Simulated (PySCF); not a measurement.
Atomic calculation for V

- system: V, configuration 1s2 2s2 2p6 3s2 3p6 3d4 4s1, multiplicity 6.
- method: unrestricted HF, x2c-QZVPPall plus 1 even-tempered diffuse shell per l, spin-free X2C-1e, Gaussian nucleus (PySCF)

Input:
```python
from pyscf import gto, scf, dft, mp, cc
import basis_set_exchange as bse
mol = gto.M(atom="V 0 0 0", charge=0, spin=5, symmetry="D2h",
            basis=gto.basis.parse(bse.get_basis("x2c-QZVPPall", elements=["V"], fmt="nwchem", augment_diffuse=1)),
            nucmod="G")
mf = scf.UHF(mol).sfx2c1e()
mf.irrep_nelec = {'Ag': (5, 3), 'B1g': (1, 0), 'B2g': (1, 0), 'B3g': (1, 0), 'B1u': (2, 2), 'B2u': (2, 2), 'B3u': (2, 2)}
mf.kernel()
```

The script is an equivalent of what the driver set up; the driver started from orbitals of its own, so the log can be shorter than this script's would be, and it computed the properties (radii, ⟨L²⟩, response) afterwards. It held the occupations shell by shell, which the script's counts by irreducible representation don't always enforce.

Output (extracts):
```
damping factor = 0
level_shift factor = 0
DIIS = <class 'pyscf.scf.diis.CDIIS'>
diis_start_cycle = 1
diis_space = 10
diis_damp = 0
SCF conv_tol = 1e-09
SCF conv_tol_grad = None
number electrons alpha = 14  beta = 9
cycle= 1 E= -948.144033588599  delta_E= -0.00408  |g|= 0.0237  |ddm|= 0.0323
cycle= 2 E= -948.144167288936  delta_E= -0.000134  |g|= 0.0051  |ddm|= 0.00678
cycle= 3 E= -948.14417526883  delta_E= -7.98e-06  |g|= 0.00101  |ddm|= 0.00373
cycle= 4 E= -948.144175696394  delta_E= -4.28e-07  |g|= 0.000352  |ddm|= 0.000977
cycle= 5 E= -948.144175828223  delta_E= -1.32e-07  |g|= 9.54e-05  |ddm|= 0.000855
cycle= 6 E= -948.144175855557  delta_E= -2.73e-08  |g|= 2.46e-05  |ddm|= 0.000546
cycle= 7 E= -948.144175857052  delta_E= -1.49e-09  |g|= 4.2e-06  |ddm|= 0.000151
cycle= 8 E= -948.144175857086  delta_E= -3.43e-11  |g|= 1.41e-06  |ddm|= 1.98e-05
converged SCF energy = -948.144175857086  <S^2> = 8.7512787  2S+1 = 6.0004262
```

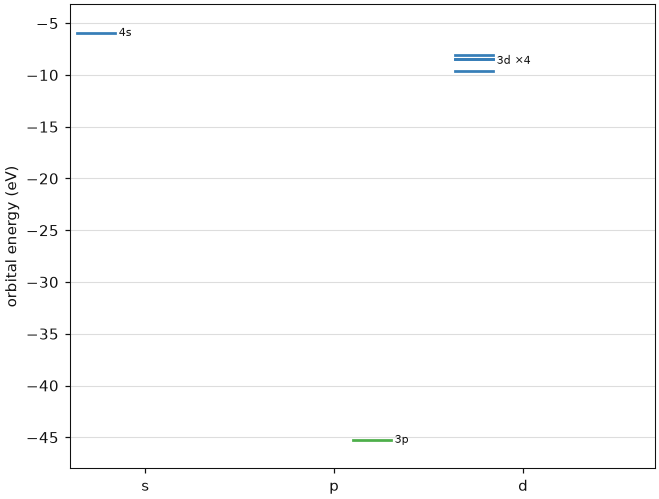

Fig. 1: Orbital energies of the mean field, from the top down to −45.3 eV, by angular momentum, α spin at the left of each column and β at the right; ×n counts the orbitals under one label. The highest filled orbital is 4s α at −5.94 eV, the lowest empty one s β at 0.260 eV.

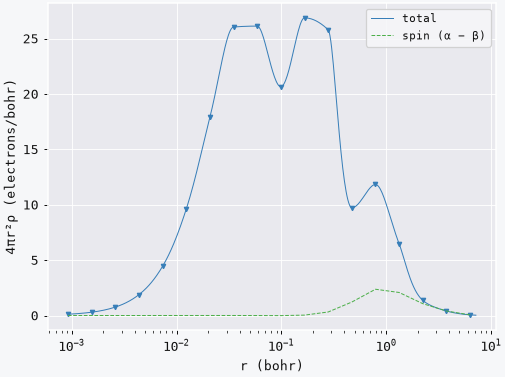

Fig. 2: Spherically averaged radial density 4πr²ρ of the mean field and its spin part; markers are the stored points, which are sparse, and the line is a monotone interpolation between them. The largest stored value is 26.9 electrons/bohr at r = 0.17 bohr. Root-mean-square radii of the shells: 2p 0.303, 2s 0.332, 3s 1.03, 3p 1.12, 3d 1.78, 4s 4.06 bohr.

Summary:

| quantity | value |
| --- | --- |
| outcome | converged |
| total energy | −948.144176 hartree |
| ⟨S²⟩ | 8.751 |
| ⟨L²⟩ | 6.02 |
| SCF iterations | 8 |
| hardware | 1 CPU thread, shared host |
| CPU time | 5.4 s (integrals apart) |

Notes:

This is not the ground configuration of the species.
